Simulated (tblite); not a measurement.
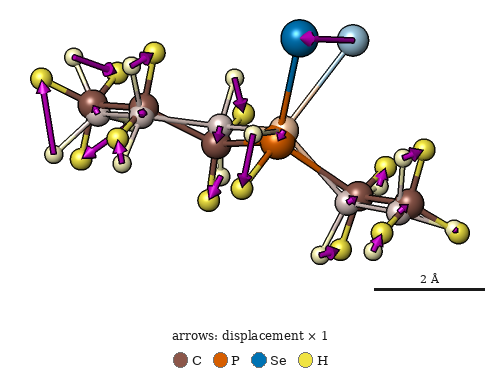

This is a relaxation of C5H13PSe. The starting structure is drawn faded, the final one solid; purple arrows show the displacements, at their true length. The two geometries are superimposed by the best rigid fit.

The picture is a ball-and-stick view, seen at a tilt.

These are results of GFN2-xTB geometry optimisation, gas phase (tblite 0.8.0), not measurements. 

Question: Describe the change and its energy.

Answer: The atom that moves furthest after the best rigid fit is the Se atom (1.45 Å). Largest moves by element: Se 1.45 Å, H 1.43 Å, C 0.34 Å, P 0.24 Å. Some distances before and after: C–P 1.767 → 1.838 Å, C–H 1.136 → 1.088 Å, C–P 1.794 → 1.842 Å, C–H 1.115 → 1.093 Å. Among the angles between lasting bonds that change: Se–P–C 99.6° → 115.6°, C–P–H 115.5° → 101.9°, C–P–H 113.1° → 101.7°. Among other motions, groups turn about C–C by about 55°, C–P by about 50°, C–C by about 25°. The energy falls by 22.4 kcal/mol in 160 geometry steps. Cost: 2.1 s on 1 thread of AMD EPYC 7R43 64-Core Processor, on a shared host.
